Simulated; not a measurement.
# Into the barrier: Mo/GaN/Mo

The density of states of Mo/GaN/Mo, layer by layer along the current (PBE). Dotted lines bound the barrier, the dashed one is the Fermi level; the scale's end colour stands for higher values too. The parts are Mo bcc (001), GaN zinc blende (001) and Mo bcc (001). To fit on one net, parts of the stack are strained in the plane by up to 2.1 %. The barrier's end planes leave it with Ga₄N₅ in the cell rather than whole units of GaN. The stack stands between vacuum, so its outermost layers are free surfaces.

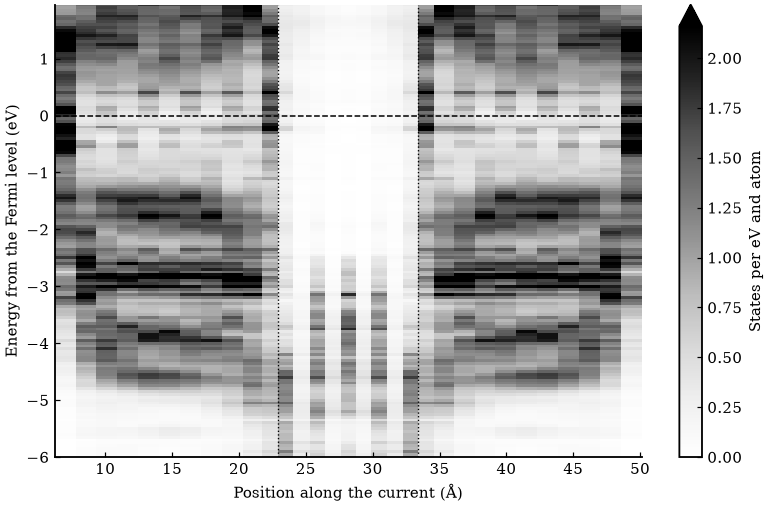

Within 0.15 eV of the Fermi level the layers inside both electrodes have 0.31 to 0.66 states per eV and atom; the barrier's first layer has 0.26 (N), its last one 0.26 (N), and those between them 0.029 to 0.11 (Ga) and 0.023 to 0.085 (N). States of a metal reach a little way into an insulator beside it; here few of them are left in the middle. Only some of the empty bands were computed, so the map stops below the last of them and may lack states near its top.

Run time: 2.2 min on 8 threads of Arm Neoverse V2, shared host (SCF, transmission and DOS, PBE, Ga4Mo22N5, 31 atoms, k-mesh 8×8×1, cutoff 420 eV).
